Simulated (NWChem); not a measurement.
CuF: single-point calculation

System: CuF.
Method: B3LYP/def2-TZVPP, RKS (NWChem 7.3.0).

A bond length was changed on purpose from its optimised value. The run did not end well.

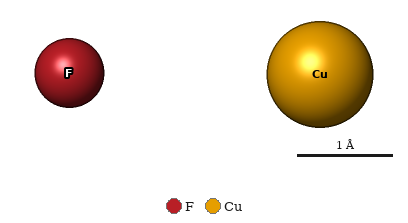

**Figure 1.** The structure (ball-and-stick view, seen on its broad side). Sticks are drawn by distance; a stretched bond gets none, so the picture shows separate pieces.

**Input**
```
start nw
memory 2200 mb
geometry units angstrom noautosym nocenter noautoz
  load format xyz nw.xyz
end
basis "ao basis" spherical bse
  F library def2-TZVPP
  Cu library def2-TZVPP
end
dft
  xc b3lyp
  grid fine
  convergence energy 1e-08
  iterations 100
  mulliken
  print low
end
task dft energy
```

**File nw.xyz**
```
2

F      1.501988    -0.537869     0.754144
Cu    -0.751010     0.268940    -0.377080
```

Run on 1 thread of Intel Xeon @ 2.50GHz (Skylake/Cascade Lake), 16 GiB of memory available, shared host.

Launch command:
```bash
nwchem nw.nw > nw.out
```

**Output**
```
Northwest Computational Chemistry Package (NWChem) 7.3.0
             --------------------------------------------------------

           Job information
           ---------------

    nwchem branch   = 7.3.0
    use scalapack   = T
    input           = nw.nw
    prefix          = nw.
    data base       = ./nw.db
    status          = startup
    nproc           =        1

           Memory information
           ------------------

    heap     =     72089594 doubles =      550.0 Mbytes
    stack    =     72089599 doubles =      550.0 Mbytes
    global   =    144179200 doubles =     1100.0 Mbytes (distinct from heap & stack)
    total    =    288358393 doubles =     2200.0 Mbytes
    verify   = yes
    hardfail = no

           Directory information
           ---------------------

  0 permanent = .
  0 scratch   = .

                                NWChem Input Module
                                -------------------

 Scaling coordinates for geometry "geometry" by  1.889725989
 (inverse scale =  0.529177249)

                             Geometry "geometry" -> ""
                             -------------------------

 Output coordinates in angstroms (scale by  1.889725989 to convert to a.u.)

  No.       Tag          Charge          X              Y              Z
 ---- ---------------- ---------- -------------- -------------- --------------
    1 F                    9.0000     1.50198800    -0.53786900     0.75414400
    2 Cu                  29.0000    -0.75101000     0.26894000    -0.37708000

      Atomic Mass
      -----------

      F                 18.998400
      Cu                62.929800

 Effective nuclear repulsion energy (a.u.)      52.1780381673

            Nuclear Dipole moment (a.u.)
            ----------------------------
        X                 Y               Z
 ---------------- ---------------- ----------------
   -15.6117785026     5.5906390639    -7.8386287541

            XYZ format geometry
            -------------------
     2
 geometry
 F                     1.50198800    -0.53786900     0.75414400
 Cu                   -0.75101000     0.26894000    -0.37708000

                      Basis "ao basis" -> "" (spherical)
                      -----
  [basis functions not shown]

 Summary of "ao basis" -> "" (spherical)
 ------------------------------------------------------------------------------
       Tag                 Description            Shells   Functions and Types
 ---------------- ------------------------------  ------  ---------------------
 F                         def2-TZVPP               11       31   5s3p2d1f
 Cu                        def2-TZVPP               18       64   6s5p4d2f1g

                                 NWChem DFT Module
                                 -----------------

  Caching 1-el integrals
   Time after variat. SCF:      1.3

     ---------------------------------------------
      Total Density - Mulliken Population Analysis
     ---------------------------------------------

    Atom       Charge   Shell Charges
 -----------   ------   -------------------------------------------------------
    1 F    9     9.93   0.77  1.20  0.63  1.03  0.36  2.45  2.38  1.09  0.00  0.00  0.00
    2 Cu  29    28.07   2.00  2.00  1.21  0.79  0.05  0.01  5.99  4.83  1.19 -0.01  0.02  5.89  3.26  0.84  0.01  0.00  0.00  0.00
   Time prior to 1st pass:      1.3

           Memory utilization after 1st SCF pass:
           Heap Space remaining (MW):       37.60            37602450
          Stack Space remaining (MW):       72.09            72089004

   convergence    iter        energy       DeltaE   RMS-Dens  Diis-err    time
 ---------------- ----- ----------------- --------- --------- ---------  ------
 d= 0,ls=0.0,diis     1  -1740.1420967715 -1.79D+03  3.57D-02  3.34D+00     3.4
 d= 0,ls=0.5,diis     2  -1733.0293290081  7.11D+00  1.40D-02  6.53D+01     5.4
 d= 0,ls=0.5,diis     3  -1737.4005522442 -4.37D+00  8.09D-03  2.52D+01     7.5
 d= 0,ls=0.5,diis     4  -1738.8729097873 -1.47D+00  5.22D-03  1.12D+01     9.6
 d= 0,ls=0.5,diis     5  -1739.4873830902 -6.14D-01  3.72D-03  4.18D+00    11.6
 d= 0,ls=0.5,diis     6  -1739.7861500253 -2.99D-01  3.41D-03  2.50D+00    13.7
 d= 0,ls=0.5,diis     7  -1739.9426664303 -1.57D-01  2.51D-03  1.06D+00    15.8
 d= 0,ls=0.5,diis     8  -1739.9968104339 -5.41D-02  1.68D-03  8.82D-01    17.8
  Resetting Diis
 d= 0,ls=0.5,diis     9  -1740.0172176934 -2.04D-02  1.54D-03  8.39D-01    19.9
 d= 0,ls=0.5,diis    10  -1739.9899108428  2.73D-02  9.43D-03  1.22D+00    22.0
 d= 0,ls=0.5,diis    11  -1739.6433367830  3.47D-01  2.94D-03  8.85D+00    24.0
 d= 0,ls=0.5,diis    12  -1739.7648666908 -1.22D-01  2.92D-03  4.25D+00    26.1
 d= 0,ls=0.5,diis    13  -1739.9474676996 -1.83D-01  2.29D-03  1.81D+00    28.2
 d= 0,ls=0.5,diis    14  -1740.0479911391 -1.01D-01  8.49D-04  6.85D-01    30.3
 d= 0,ls=0.5,diis    15  -1740.0627914327 -1.48D-02  4.86D-04  6.35D-01    32.4
 d= 0,ls=0.5,diis    16  -1740.0746824041 -1.19D-02  3.08D-04  5.29D-01    35.0
 d= 0,ls=0.5,diis    17  -1740.0830887255 -8.41D-03  1.47D-04  4.41D-01    37.6
 d= 0,ls=0.5,diis    18  -1740.0858793988 -2.79D-03  1.67D-04  4.22D-01    39.8
 d= 0,ls=0.5,diis    19  -1740.0820908447  3.79D-03  1.55D-04  4.92D-01    42.0
 d= 0,ls=0.5,diis    20  -1740.0878147340 -5.72D-03  3.15D-04  4.11D-01    44.3
 d= 0,ls=0.5,diis    21  -1740.0977529760 -9.94D-03  3.03D-04  2.81D-01    46.4
 d= 0,ls=0.5,diis    22  -1740.1055153935 -7.76D-03  2.32D-04  1.84D-01    48.6
 d= 0,ls=0.5,diis    23  -1740.1101517781 -4.64D-03  1.57D-04  1.31D-01    50.7
 d= 0,ls=0.5,diis    24  -1740.1119394048 -1.79D-03  1.44D-04  1.15D-01    52.8
 d= 0,ls=0.5,diis    25  -1740.1123636573 -4.24D-04  1.49D-04  1.15D-01    54.9
 d= 0,ls=0.5,diis    26  -1740.1129747312 -6.11D-04  2.05D-04  1.08D-01    56.9
 d= 0,ls=0.5,diis    27  -1740.1133333085 -3.59D-04  2.68D-04  1.06D-01    59.0
 d= 0,ls=0.5,diis    28  -1740.1140687331 -7.35D-04  3.86D-04  9.89D-02    61.2
 d= 0,ls=0.5,diis    29  -1740.1146945929 -6.26D-04  5.62D-04  9.88D-02    63.3
 d= 0,ls=0.5,diis    30  -1740.1157743211 -1.08D-03  8.11D-04  1.00D-01    65.4
 d= 0,ls=0.5,diis    31  -1740.1183486082 -2.57D-03  1.16D-03  9.90D-02    67.5
 d= 0,ls=0.5,diis    32  -1740.1234740591 -5.13D-03  1.66D-03  9.65D-02    69.6
 d= 0,ls=0.5,diis    33  -1740.1320983404 -8.62D-03  2.35D-03  1.05D-01    71.7
 d= 0,ls=0.5,diis    34  -1740.1483310923 -1.62D-02  3.12D-03  1.35D-01    73.8
 d= 0,ls=0.5,diis    35  -1740.1763054621 -2.80D-02  3.80D-03  1.83D-01    75.9
 d= 0,ls=0.5,diis    36  -1740.2044130446 -2.81D-02  3.90D-03  3.98D-01    78.0
 d= 0,ls=0.5,diis    37  -1740.2341023757 -2.97D-02  3.61D-03  6.54D-01    80.2
 d= 0,ls=0.5,diis    38  -1740.2553270003 -2.12D-02  3.17D-03  9.22D-01    82.3
 d= 0,ls=0.5,diis    39  -1740.2529471023  2.38D-03  2.56D-03  1.47D+00    84.4
 d= 0,ls=0.5,diis    40  -1740.2569477115 -4.00D-03  1.72D-03  1.65D+00    86.6
 d= 0,ls=0.5,diis    41  -1740.2715487074 -1.46D-02  1.41D-03  1.52D+00    88.7
 d= 0,ls=0.5,diis    42  -1740.2798791653 -8.33D-03  1.30D-03  1.49D+00    91.0
 d= 0,ls=0.5,diis    43  -1740.2972503678 -1.74D-02  1.08D-03  1.25D+00    93.2
 d= 0,ls=0.5,diis    44  -1740.3080596628 -1.08D-02  5.64D-04  1.13D+00    95.5
 d= 0,ls=0.5,diis    45  -1740.3101011515 -2.04D-03  1.62D-03  1.07D+00    97.7
 d= 0,ls=0.5,diis    46  -1740.3583432629 -4.82D-02  1.34D-03  1.50D-01    99.8
 d= 0,ls=0.5,diis    47  -1740.3720443993 -1.37D-02  8.99D-04  2.81D-02   101.9
 d= 0,ls=0.5,diis    48  -1740.3766689967 -4.62D-03  6.57D-04  3.34D-03   104.0
```

**What the run reported**

- outcome: stopped at the time limit
- wall time: 1.8 min
- peak memory: 0.13 GiB

**What went wrong**

The run was cut off by its time limit, so the output is incomplete.
